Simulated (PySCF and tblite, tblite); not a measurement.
**C5H11NO2S: a path driven as rotation about a bond, and NMR exchange**

Aim: the barrier and rate of rotation about a bond in C5H11NO2S (`CN(C)/C=C/S(C)(=O)=O`), and what it does to NMR lines.

Computed with tblite 0.8.0 (tight binding) and PySCF 2.14.0 (DFT, with response routines of our own); each step states its level. Atoms count from 0 throughout.

## 1. The starting structure

20 atoms, charge 0, multiplicity 1; geometry from: force field or distance geometry start.

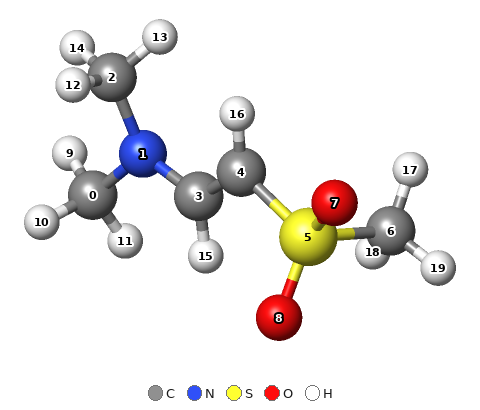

The starting geometry (carbon grey, nitrogen blue, sulfur yellow, oxygen red, hydrogen white), atoms numbered.

## 2. GFN2-xTB relaxation, start minimum

The job: settings as JSON, then the geometry in Å.

```
{"job": {"xc": "GFN2-xTB", "basis": "xTB", "kind": "relax"}, "charge": 0, "multiplicity": 1}
C     -2.261600    -0.044500    -1.527500
N     -1.513400     0.135500    -0.294200
C     -2.327000     0.206800     0.925600
C     -0.166000    -0.221500    -0.247900
C      0.638900    -0.336000     0.832300
S      2.297800    -0.771600     0.603100
C      3.028800     0.768300     0.084900
O      2.868800    -1.083200     1.911000
O      2.439600    -1.709200    -0.495000
H     -3.149100     0.615900    -1.541400
H     -2.612600    -1.080200    -1.622500
H     -1.663700     0.204900    -2.400000
H     -2.522200    -0.790000     1.335900
H     -1.846600     0.820600     1.687800
H     -3.308500     0.684600     0.714100
H      0.230500    -0.436400    -1.221600
H      0.314200    -0.149400     1.839900
H      2.858000     1.512800     0.860900
H      2.583000     1.076900    -0.853500
H      4.105800     0.606500    -0.036500
```

Started as:

```console
> OMP_NUM_THREADS=1 python ens_run.py task.json out
```

The driver reads the study from task.json and runs its stages one after another.

What it wrote:

```text
step      E/eV     max force
  0    -831.68558    1.684
  1    -831.77201    0.893
  2    -831.80186    0.552
  3    -831.82612    0.355
  4    -831.83302    0.242
  5    -831.83947    0.214
  6    -831.84389    0.220
  7    -831.84750    0.184
  8    -831.85052    0.139
  9    -831.85257    0.117
 10    -831.85414    0.125
 11    -831.85553    0.102
 12    -831.85696    0.096
 13    -831.85844    0.104
 14    -831.85994    0.091
 15    -831.86111    0.070
 16    -831.86189    0.061
 17    -831.86250    0.068
 18    -831.86313    0.061
 19    -831.86373    0.053
 20    -831.86421    0.049
 21    -831.86456    0.050
 22    -831.86488    0.051
 23    -831.86522    0.047
 24    -831.86558    0.050
 25    -831.86593    0.043
 26    -831.86629    0.046
 27    -831.86673    0.056
 28    -831.86730    0.065
 29    -831.86813    0.081
 30    -831.86932    0.080
 31    -831.87093    0.101
 32    -831.87271    0.096
 33    -831.87427    0.078
 34    -831.87546    0.072
 35    -831.87654    0.079
 36    -831.87760    0.069
 37    -831.87851    0.069
 38    -831.87926    0.061
 39    -831.87989    0.081
 40    -831.88045    0.096
 41    -831.88110    0.063
 42    -831.88201    0.050
 43    -831.88255    0.069
 44    -831.88349    0.071
 45    -831.88416    0.061
 46    -831.88482    0.056
 47    -831.88545    0.059
 48    -831.88620    0.081
 49    -831.88698    0.088
 50    -831.88768    0.068
 51    -831.88830    0.067
 52    -831.88892    0.066
 53    -831.88981    0.092
 54    -831.89098    0.090
 55    -831.89206    0.083
 56    -831.89301    0.072
 57    -831.89398    0.105
 58    -831.89514    0.113
 59    -831.89629    0.078
 60    -831.89723    0.062
 61    -831.89800    0.071
 62    -831.89861    0.118
 63    -831.89937    0.090
 64    -831.89989    0.044
 65    -831.90020    0.027
 66    -831.90030    0.033
 67    -831.90052    0.026
 68    -831.90064    0.035
 69    -831.90075    0.027
 70    -831.90083    0.023
 71    -831.90094    0.026
 72    -831.90106    0.022
 73    -831.90119    0.031
 74    -831.90129    0.028
 75    -831.90137    0.021
 76    -831.90145    0.018
 77    -831.90153    0.021
 78    -831.90160    0.020
 79    -831.90165    0.015
 80    -831.90169    0.015
 81    -831.90175    0.017
 82    -831.90183    0.025
 83    -831.90194    0.027
 84    -831.90204    0.023
 85    -831.90217    0.029
 86    -831.90231    0.036
 87    -831.90248    0.034
 88    -831.90265    0.030
 89    -831.90281    0.033
 90    -831.90296    0.033
 91    -831.90309    0.030
 92    -831.90325    0.026
 93    -831.90342    0.029
 94    -831.90361    0.033
 95    -831.90378    0.028
 96    -831.90396    0.038
 97    -831.90411    0.037
 98    -831.90424    0.029
 99    -831.90434    0.024
100    -831.90446    0.025
101    -831.90456    0.027
102    -831.90477    0.034
103    -831.90496    0.039
104    -831.90514    0.036
105    -831.90528    0.034
106    -831.90544    0.036
107    -831.90558    0.042
108    -831.90567    0.018
109    -831.90572    0.014
110    -831.90576    0.012
111    -831.90578    0.011
112    -831.90580    0.013
113    -831.90582    0.011
114    -831.90584    0.009
115    -831.90587    0.010
116    -831.90589    0.011
117    -831.90591    0.009
118    -831.90592    0.007
119    -831.90592    0.005
120    -831.90593    0.004
121    -831.90593    0.004
122    -831.90593    0.004
123    -831.90594    0.005
124    -831.90594    0.005
125    -831.90594    0.006
126    -831.90595    0.007
127    -831.90596    0.008
128    -831.90597    0.009
129    -831.90598    0.011
130    -831.90600    0.012
131    -831.90603    0.013
132    -831.90605    0.013
133    -831.90607    0.010
134    -831.90609    0.009
135    -831.90610    0.007
136    -831.90610    0.005
137    -831.90610    0.004
138    -831.90611    0.004
139    -831.90611    0.005
140    -831.90611    0.005
141    -831.90611    0.003
```

Wall time 0.87 s (1 thread of Intel Xeon 6975P-C, shared host).

The energy fell by 0.221 eV, and the atoms moved 0.41 Å (root mean square).

## 3. Relaxed scan, rotation

The job: settings as JSON, then the geometry in Å.

```
{"job": {"xc": "GFN2-xTB", "basis": "xTB", "coordinate": [["t", [1, 3, 4, 5], 0.25], ["t", [1, 3, 4, 16], 0.25], ["t", [15, 3, 4, 5], 0.25], ["t", [15, 3, 4, 16], 0.25]], "kind": "drive"}, "charge": 0, "multiplicity": 1}
C     -2.399903    -0.326525    -1.475124
N     -1.569079     0.052019    -0.360134
C     -2.257992     0.384659     0.862211
C     -0.265274    -0.293363    -0.333563
C      0.586715    -0.263965     0.697620
S      2.261990    -0.706410     0.373005
C      3.164154     0.876678     0.406035
O      2.765122    -1.511954     1.455472
O      2.358698    -1.234543    -0.965289
H     -3.094102     0.483445    -1.709134
H     -2.981762    -1.228047    -1.253583
H     -1.780929    -0.519715    -2.347909
H     -2.471951    -0.504056     1.465471
H     -1.647104     1.066592     1.451352
H     -3.197598     0.878491     0.619285
H      0.155066    -0.602084    -1.282220
H      0.368000    -0.033459     1.720099
H      3.046448     1.312285     1.389322
H      2.747190     1.513168    -0.363097
H      4.207164     0.667463     0.205544
```

What it wrote:

```text
point  coordinate     E/eV
  0    -73.200     -831.83790
  1    -59.400     -831.63662
  2    -45.400     -831.31024
  3    -30.800     -830.89613
  4    -15.600     -830.45506
  5      1.100     -830.06409
  6     22.200     -830.44589
  7     36.900     -831.08197
  8     50.600     -831.41736
  9     64.400     -831.62553
 10     78.300     -831.70300
 11     93.000     -831.73756
```

Wall time 4.8 s (1 thread of Intel Xeon 6975P-C, shared host).

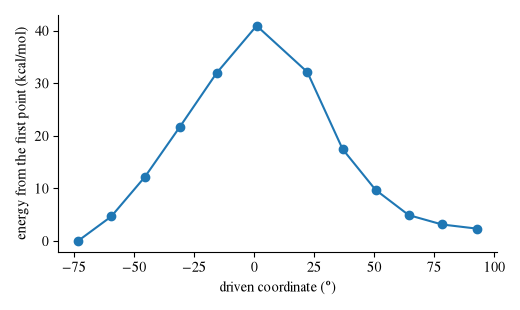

Energy along the scan.

## 4. Nudged elastic band, leg 1

Changed since step 3:

```diff
@@ -1,2 +1,2 @@
-{"job": {"xc": "GFN2-xTB", "basis": "xTB", "coordinate": [["t", [1, 3, 4, 5], 0.25], ["t", [1, 3, 4, 16], 0.25], ["t", [15, 3, 4, 5], 0.25], ["t", [15, 3, 4, 16], 0.25]], "kind": "drive"}, "charge": 0, "multiplicity": 1}
+{"job": {"xc": "GFN2-xTB", "basis": "xTB", "kind": "neb"}, "charge": 0, "multiplicity": 1}
 C     -2.399903    -0.326525    -1.475124
```

What it wrote:

```text
image   E - E0 / eV
  0       0.0000
  1       0.1630
  2       1.8917
  3       0.6470
  4       0.2880
  5       0.1900
  6       0.1236
```

It took 5.9 s on 1 thread of Intel Xeon 6975P-C, shared host; peak memory 0.19 GiB.

The run did not converge, so its numbers are no properties of the molecule.

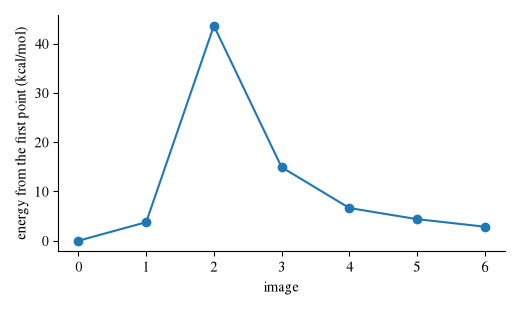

Energy along the band.

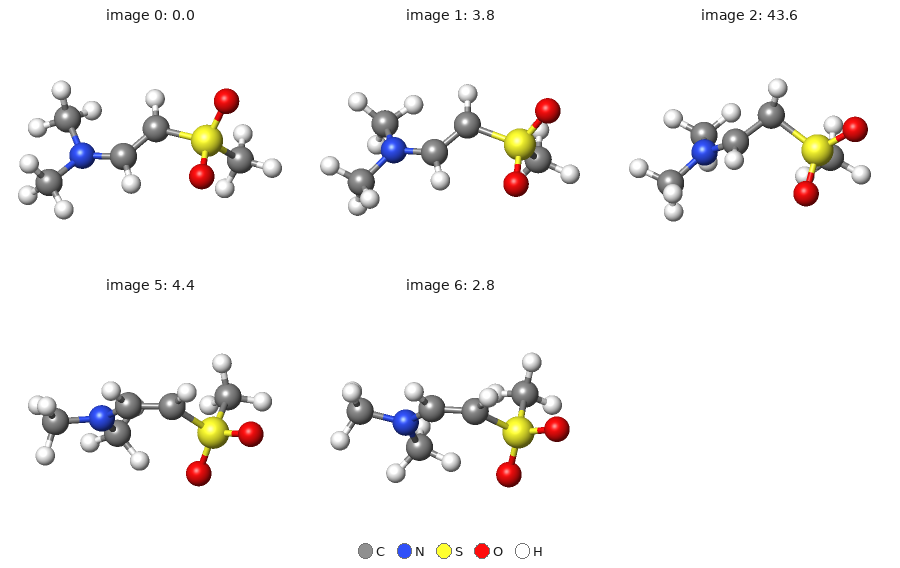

Images along the band, with energies in kcal/mol.

## 5. Saddle search, leg 1

The job: settings as JSON, then the geometry in Å.

```
{"job": {"xc": "GFN2-xTB", "basis": "xTB", "kind": "saddle"}, "charge": 0, "multiplicity": 1}
C     -2.215485    -0.362359    -1.429630
N     -1.352876    -0.293126    -0.278149
C     -1.622670     0.798856     0.626170
C     -0.341383    -1.092470    -0.088920
C      0.579067    -0.909845     0.982711
S      2.129216    -0.576658     0.156460
C      2.302814     1.206598     0.576359
O      3.264163    -1.232775     0.762669
O      2.017951    -0.617839    -1.294044
H     -2.104594     0.540378    -2.034483
H     -3.255803    -0.436220    -1.106667
H     -1.967910    -1.226913    -2.041905
H     -2.640305     0.736991     1.009642
H     -0.896499     0.721926     1.437947
H     -1.499696     1.749272     0.101936
H     -0.184731    -1.800830    -0.909758
H      0.759604    -1.792417     1.582544
H      2.206052     1.313741     1.648151
H      1.535693     1.762559     0.053668
H      3.287392     1.511130     0.245299
```

What it wrote:

```text
step      E/eV     max force
  0    -830.01443   0.1572
  1    -830.01547   0.1161
  2    -830.01438   0.0932
  3    -830.01109   0.2069
  4    -830.01499   0.0305
  5    -830.01467   0.0861
  6    -830.01512   0.0128
  7    -830.01518   0.0071
  8    -830.01523   0.0082
  9    -830.01530   0.0107
 10    -830.01543   0.0238
 11    -830.01566   0.0153
 12    -830.01602   0.0524
 13    -830.01581   0.0054
 14    -830.01605   0.0166
 15    -830.01635   0.0185
 16    -830.01670   0.0107
 17    -830.01725   0.0327
 18    -830.01692   0.0044
 19    -830.01725   0.0112
 20    -830.01761   0.0124
 21    -830.01801   0.0077
 22    -830.01863   0.0207
 23    -830.01931   0.0231
 24    -830.02008   0.0244
 25    -830.02091   0.0244
 26    -830.02221   0.0256
 27    -830.02361   0.0458
 28    -830.02519   0.0426
 29    -830.02756   0.0787
 30    -830.03024   0.0584
 31    -830.03430   0.0937
 32    -830.03846   0.1425
 33    -830.04324   0.1279
 34    -830.04808   0.1687
 35    -830.05307   0.0956
 36    -830.05883   0.1212
 37    -830.06363   0.1260
 38    -830.06833   0.1501
 39    -830.07253   0.1135
 40    -830.07390   0.3467
 41    -830.07473   0.0286
 42    -830.07680   0.0432
 43    -830.07864   0.0375
 44    -830.08072   0.0724
 45    -830.07963   0.0169
 46    -830.08089   0.0197
 47    -830.08192   0.0313
 48    -830.08270   0.0363
 49    -830.08329   0.0485
 50    -830.08379   0.0291
lowest wavenumbers (cm-1): -560.3 41.8 76.8 110.7 127.9 144.2
```

It took 12 s on 1 thread of Intel Xeon 6975P-C, shared host; peak memory 0.2 GiB.

The run did not converge, so its numbers are no properties of the molecule.

Point group C1; 1 imaginary mode, 560i cm⁻¹, carried by H15, H16.

## 6. The path in numbers

The job: settings as JSON, then the geometry in Å.

```
{"job": {"smiles": "CN(C)C=CS(C)(=O)=O", "charge": 0, "mult": 1, "motion": "rotation", "what": "push-pull alkene", "atoms": [3, 4], "drives": [{"terms": [["t", [1, 3, 4, 5], 0.25], ["t", [1, 3, 4, 16], 0.25], ["t", [15, 3, 4, 5], 0.25], ["t", [15, 3, 4, 16], 0.25]], "by": 180, "n": 12}], "study": "path", "level": {"kind": "nmr", "xc": "PBE0", "basis": "pcSseg-1"}, "fields": [60, 300, 500], "first": 2, "seed": 339, "kind": "path"}, "charge": 0, "multiplicity": 1}
C     -2.399903    -0.326525    -1.475124
N     -1.569079     0.052019    -0.360134
C     -2.257992     0.384659     0.862211
C     -0.265274    -0.293363    -0.333563
C      0.586715    -0.263965     0.697620
S      2.261990    -0.706410     0.373005
C      3.164154     0.876678     0.406035
O      2.765122    -1.511954     1.455472
O      2.358698    -1.234543    -0.965289
H     -3.094102     0.483445    -1.709134
H     -2.981762    -1.228047    -1.253583
H     -1.780929    -0.519715    -2.347909
H     -2.471951    -0.504056     1.465471
H     -1.647104     1.066592     1.451352
H     -3.197598     0.878491     0.619285
H      0.155066    -0.602084    -1.282220
H      0.368000    -0.033459     1.720099
H      3.046448     1.312285     1.389322
H      2.747190     1.513168    -0.363097
H      4.207164     0.667463     0.205544
```

What it wrote:

```text
stationary points (kcal/mol above the start)
  n  kind          group   xTB      DFT    lowest mode
  0  minimum      C1       0.00        -      39.6
  1  minimum      C1       2.85        -      54.8
1 of 1 saddle searches failed
```

It took 28 s on 1 thread of Intel Xeon 6975P-C, shared host; peak memory 0.2 GiB. This counts the whole study up to here.

The study is incomplete (1 of 1 saddle searches failed), so no barrier is given.

## 7. Outcome

| quantity | value |
| --- | --- |
| stages that failed or stayed incomplete | 3 |

In words: A saddle search failed, so the path is incomplete. A part of the study did not end soundly; only values from sound steps are given.
